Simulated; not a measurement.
**BH₃O₃: energy and gradient calculation**

System: BH₃O₃, SMILES OB(O)O.
Method: r2SCAN/6-31G*, RKS.

The geometry comes from this level: PBE0-D4/def2-TZVP. Figures and captions count atoms from 1; the log counts them from 0 in places.

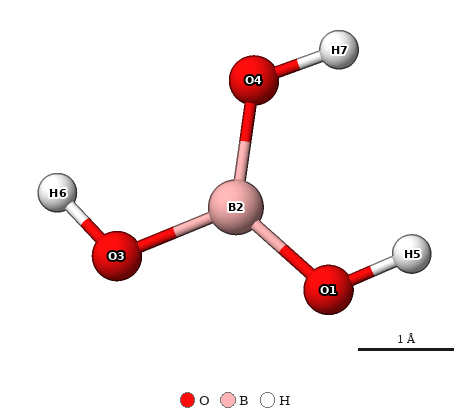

Figure 1. The input geometry (ball-and-stick view, seen at a tilt; atoms are numbered from 1 in the order of the input).

Input file
```yaml
crystal:
  periodic: [false, false, false]
  atoms:
    - {symbol: O, position_ang: [-1.109700, 0.802600, 0.321900]}
    - {symbol: B, position_ang: [-0.012200, -0.006800, 0.228700]}
    - {symbol: O, position_ang: [0.501200, -0.469300, 1.400100]}
    - {symbol: O, position_ang: [0.600700, -0.381300, -0.945400]}
    - {symbol: H, position_ang: [-1.457400, 1.118600, -0.511500]}
    - {symbol: H, position_ang: [1.266800, -1.028200, 1.254500]}
    - {symbol: H, position_ang: [0.210500, -0.035700, -1.748300]}
basis:
  gaussian:
    orbitals: "6-31G*"
hamiltonian:
  xc: r2scan
output:
  forces: true
  orbitals: {seedname: orbitals}
```

Launched with:
```bash
dft run run.yaml --threads 1 --pin off --max-ram 2610MiB --events-out events.jsonl --progress --plain --runs-dir runs
```

The program's output
```
Functional definition: r2SCAN
  name "r2SCAN"
  parameter k0 = 0.174
  parameter k1 = 0.065
  parameter a1 = 4.9479
  exchange = r2scan_x(k0 = k0, k1 = k1, a1 = a1)
  correlation = r2scan_c
686 factors; their error is unknown
mean field evaluation 1: about -6857.4110 eV, gradient 7.4e1 eV
mean field evaluation 2: about -6846.2564 eV, gradient 1.1e2 eV
mean field evaluation 4: about -6866.3713 eV, gradient 3.8e0 eV
mean field evaluation 8: about -6866.3994 eV, gradient 6.6e-2 eV
mean field -6866.36352083 eV, -252.3342052022 hartree, gradient 7.3e-5 eV, S^2 0.000000; 0 other end points of the search recorded, 0 dependent functions left out
the calculation of the forces begins
reference -6866.36352582 eV, -252.3342053857 hartree; 16, 16 occupied and 50, 50 virtual orbitals, 686 factors
Total energy: -6866.36352582 eV, -252.3342053857 hartree
Atom 0 at    -1.109700     0.802600     0.321900 Å, force    -0.140466     0.073812     0.442168 eV/Å
Atom 1 at    -0.012200    -0.006800     0.228700 Å, force     0.003167     0.006058    -0.117401 eV/Å
Atom 2 at     0.501200    -0.469300     1.400100 Å, force    -0.235033     0.148444     0.379463 eV/Å
Atom 3 at     0.600700    -0.381300    -0.945400 Å, force     0.381140    -0.288562     0.075388 eV/Å
Atom 4 at    -1.457400     1.118600    -0.511500 Å, force    -0.072101     0.077282    -0.343890 eV/Å
Atom 5 at     1.266800    -1.028200     1.254500 Å, force     0.265506    -0.186571    -0.157248 eV/Å
Atom 6 at     0.210500    -0.035700    -1.748300 Å, force    -0.202213     0.169537    -0.278480 eV/Å
Dipole moment:     0.002633     0.043663    -0.659565 e Å
```

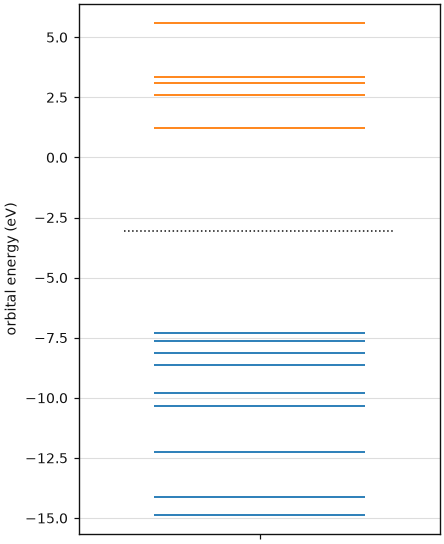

Figure 2. Orbital energies near the frontier; the dotted line parts filled from empty levels, and levels within 0.02 eV of each other stand side by side. Highest filled −7.32 eV, lowest empty 1.22 eV, 8.54 eV apart.

Results in brief

| quantity | value |
| --- | --- |
| outcome | converged |
| total energy | −252.334205 hartree |
| basis functions | 66 |
| largest force | 0.484 eV/Å |
| SCF solution under orbital rotations | stable |
| HOMO | −7.32 eV |
| LUMO | 1.22 eV |
| dipole moment | 3.17 D |
| hardware | 1 thread of Arm Neoverse V1, 24 GiB of memory available, shared host |
| wall time | 3 s |
| peak memory | 0.098 GiB |
